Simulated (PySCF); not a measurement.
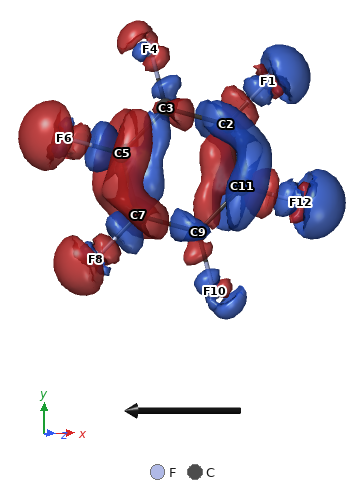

Figure. C6F6, SMILES `Fc1c(F)c(F)c(F)c(F)c1F`. Change of the electron density in a uniform field of 0.10 V/Å along −x (arrow), surfaces at ±0.001 e/Å³ (blue: gain, red: loss).

Level of theory: HF/cc-pVDZ (PySCF), at a geometry from GFN2-xTB. No frequency check shows the geometry to be a minimum. A basis without diffuse functions makes polarisabilities too small.

Input script:

```python
import numpy as np
from pyscf import gto, scf, dft
from pyscf.scf import atom_ks, atom_hf
from scipy.linalg import block_diag

def solve(mol, dm0=None, hcore=None):
    mf = scf.UHF(mol) if mol.spin else scf.RHF(mol)
    mf = mf.density_fit(auxbasis='def2-universal-jkfit')
    mf.conv_tol, mf.max_cycle = 1e-8, 80
    if hcore is not None:
        mf.get_hcore = lambda *args: hcore
    mf.kernel(dm0)
    if not mf.converged:
        mf = mf.newton().run(mf.mo_coeff, mf.mo_occ, max_cycle=30)
    assert mf.converged, 'SCF not converged'
    return mf

mol = gto.M(atom='''
F      1.92518     1.92516     0.00000
C      0.98497     0.98506     0.00000
C     -0.36050     1.34556     0.00000
F     -0.70471     2.62982     0.00000
C     -1.34554     0.36058     0.00000
F     -2.62985     0.70461     0.00000
C     -0.98497    -0.98506     0.00000
F     -1.92518    -1.92516     0.00000
C      0.36060    -1.34554     0.00000
F      0.70465    -2.62984     0.00000
C      1.34557    -0.36048     0.00000
F      2.62983    -0.70468     0.00000
''', basis='cc-pvdz', charge=0, spin=0, verbose=4)
field = np.array([-0.002, -0.0, -0.0])  # atomic units
mol.set_common_orig(mol.atom_charges() @ mol.atom_coords() / mol.atom_charges().sum())
mf = solve(mol)
out = dict(dm0=mf.make_rdm1(), d0=mf.dip_moment(unit='AU'), e0=mf.e_tot)
for name, sign in (('p', 1), ('m', -1)):
    h = mf.get_hcore() + sign * np.einsum('x,xij->ij', field, mol.intor('int1e_r'))
    mi = solve(mol, mf.make_rdm1(), h)
    out.update({'dm' + name: mi.make_rdm1(), 'd' + name: mi.dip_moment(unit='AU'), 'e' + name: mi.e_tot})
# spherically averaged free atoms, for the promolecule
atm = scf.atom_hf.get_atm_nrhf(mol)
pro = block_diag(*[(atm[a[0]][2] * atm[a[0]][3]) @ atm[a[0]][2].T for a in mol._atom])
np.savez('result.npz', pro=pro, **out)
```

Run with:

```sh
OMP_NUM_THREADS=1 python input.py
```

The run took 26 s on 1 thread of Arm Neoverse N1, on a shared host, peak memory 0.51 GiB.

Partitions, critical points and surface values were worked out afterwards from this run's density.

Question: How large is the response?

Answer: The induced dipole is 0.35 D (along the field); α along this axis, from the fields in both directions, is 70 bohr³ (10.3 Å³).

Question: Which atoms gain and lose the most charge?

Answer: Electrons gather most on F12 (Hirshfeld charge changes by −0.005 e) and leave F6 most (+0.005 e); 0.031 electrons are displaced in all.
